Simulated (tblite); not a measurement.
**Frequency calculation, with input and output: C5H7O5 (charge −1)**

System: C5H7O5, charge −1.
Method: GFN2-xTB harmonic vibrations, gas phase (tblite 0.8.0).

It belongs to a series of runs on one base structure; here: H on C replaced by OCH3.

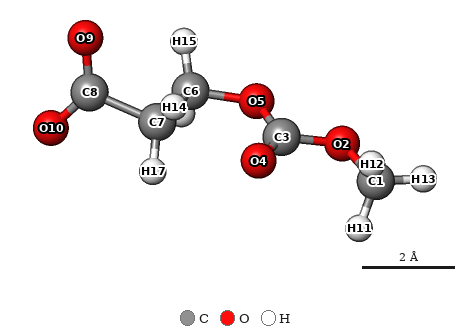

**Figure 1.** The input geometry (ball-and-stick view, seen at a tilt; atoms are numbered from 1 in the order of the input). Bond lengths as drawn: C–C 1.51 to 1.62 Å, C–H 1.09 Å and C–O 1.20 to 1.46 Å.

**Input**
```
{"job": {"kind": "ir", "xc": "GFN2-xTB", "basis": "xTB"}, "charge": -1, "multiplicity": 1}
C      3.504537    -0.363360    -0.377673
O      2.274176     0.284105    -0.635270
C      1.311922     0.081783     0.307136
O      1.496786    -0.587876     1.288326
O      0.243930     0.739798    -0.049008
C     -0.963340     0.591459     0.752892
C     -2.030669    -0.189352     0.033890
C     -3.467902     0.075091     0.730190
O     -3.601916     1.186357     1.247085
O     -4.256597    -0.864802     0.638207
H      3.380363    -1.449102    -0.398741
H      3.893613    -0.076649     0.602693
H      4.183182    -0.044639    -1.165970
H     -0.694784     0.123655     1.702432
H     -1.332996     1.604999     0.931634
H     -2.116552     0.161757    -0.996742
H     -1.830751    -1.261195     0.028470
```

The first line tells a small driver script what to run in tblite; the rest is the geometry in Å.

Machine: 1 CPU thread, shared host.

Command:
```bash
OMP_NUM_THREADS=1 python <driver script> task.json out
```

**Output**
```
mode    cm-1     km/mol
  1      23.0      1.33
  2      39.8      0.76
  3      51.0      4.78
  4      65.0      0.21
  5      68.7      0.99
  6     144.1     10.49
  7     174.4      2.23
  8     221.5      6.26
  9     294.3      9.18
 10     335.3     20.82
 11     449.6      4.01
 12     511.7      7.27
 13     595.1     19.70
 14     658.5      3.42
 15     674.0     15.39
 16     714.8     79.76
 17     784.9    283.94
 18     820.1     93.60
 19     909.3    150.02
 20     943.8      0.57
 21     981.6     43.53
 22    1086.3     72.22
 23    1100.9    130.47
 24    1132.2      3.27
 25    1144.7    146.70
 26    1159.1    143.81
 27    1187.0    107.36
 28    1213.5    369.24
 29    1254.3    142.05
 30    1285.8     64.14
 31    1324.3    210.42
 32    1389.2      7.00
 33    1438.4      5.14
 34    1448.4      3.89
 35    1474.2      0.79
 36    1476.3      4.72
 37    1797.5    595.98
 38    1822.1    699.10
 39    2954.0      2.87
 40    2955.3     27.72
 41    2965.5     15.28
 42    2971.1     24.73
 43    2979.5     71.64
 44    2989.5     60.41
 45    3027.3     21.80
```

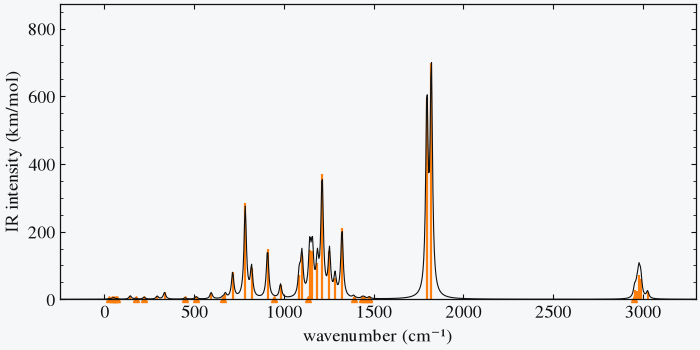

**Figure 2.** Harmonic infrared spectrum, unscaled: sticks (degenerate modes added up, dark ones marked on the axis) with a Lorentzian envelope of 16 cm⁻¹ full width, scaled to the tallest stick. 45 modes from 23 to 3027 cm⁻¹, none imaginary. The strongest line is at 1822 cm⁻¹ (699 km/mol).

**Results in brief**

| quantity | value |
| --- | --- |
| outcome | converged |
| total energy | −949.0634 eV |
| zero-point energy | 75.8200 kcal/mol |
| wall time | 0.91 s |
| peak memory | 0.18 GiB |

Hardware: one thread of Intel Xeon Platinum 8259CL. The machine was shared with other jobs.
